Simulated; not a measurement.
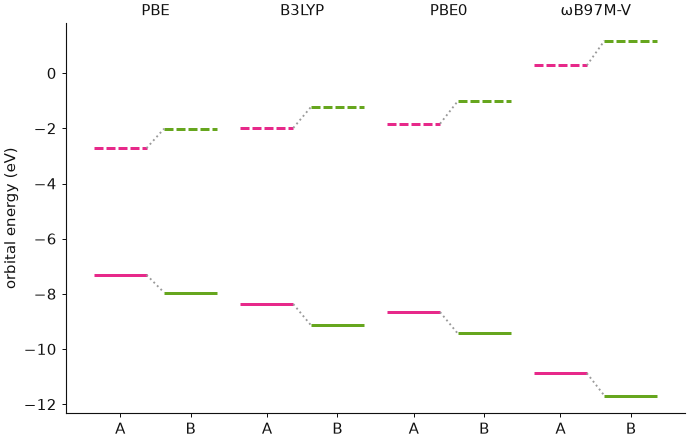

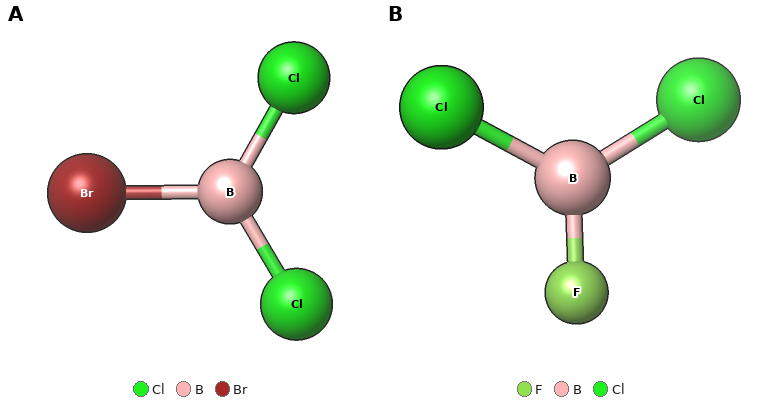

One change: A, BBrCl₂ (SMILES ClB(Cl)Br), becomes B, BCl₂F (SMILES FB(Cl)Cl). Br on B is replaced by F. HOMO (solid) and LUMO (dashed) computed in def2-TZVPP at PBE0-D4/def2-TZVP geometries, both minima by their frequencies, gas phase. Empty levels above zero depend strongly on the basis.

Question: What does the change do to HOMO and LUMO?

Answer: PBE: the HOMO falls by 0.64 eV, the LUMO rises by 0.71 eV, and the separation goes from 4.59 to 5.94 eV. B3LYP: the HOMO falls by 0.76 eV, the LUMO rises by 0.76 eV, and the separation goes from 6.38 to 7.90 eV. PBE0: the HOMO falls by 0.77 eV, the LUMO rises by 0.81 eV, and the separation goes from 6.83 to 8.41 eV. ωB97M-V: the HOMO falls by 0.82 eV, the LUMO rises by 0.89 eV, and the separation goes from 11.15 to 12.87 eV.

Question: Do the functionals agree on the effect?

Answer: They agree on the direction for both levels; the HOMO shift lies between −0.82 and −0.64 eV and the LUMO shift between 0.71 and 0.89 eV, while the separations themselves differ by up to 6.9 eV between functionals.
